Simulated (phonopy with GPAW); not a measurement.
# Atomic motion in the optical modes of Ta₂N

A single layer of Ta₂N with a hexagonal cell, 2.3 Å from its lowest to its highest nuclei. The arrows show how the atoms move in three of the vibrations at the zone centre; half a period later all arrows turn round. Modes computed with LDA in GPAW and phonopy by finite displacements in a 1 × 1 × 1 supercell (15 × 15 × 1 k-points for the unit cell).

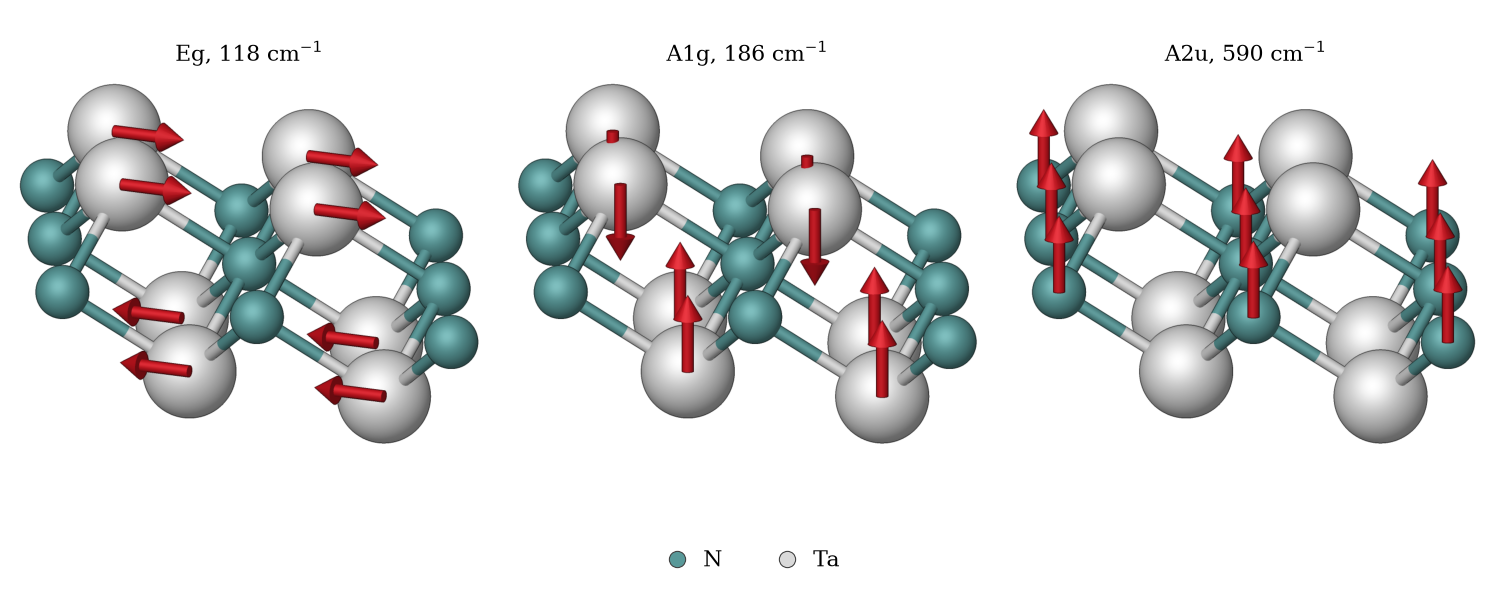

- The Eg mode at 118 cm⁻¹ is twofold, so the motion can also point elsewhere; in it the N atom stays at rest and the Ta atoms move.
- The A1g mode at 186 cm⁻¹: the N atom stays at rest and the Ta atoms move.
- The A2u mode at 590 cm⁻¹: N has 96 % of the kinetic energy.

Run time: 10 min on 2 MPI ranks of Arm Neoverse V1, shared host (GPAW, forces on displaced supercells, LDA, Ta2N, 3 atoms, k-mesh 15×15×1, supercell 1×1×1).
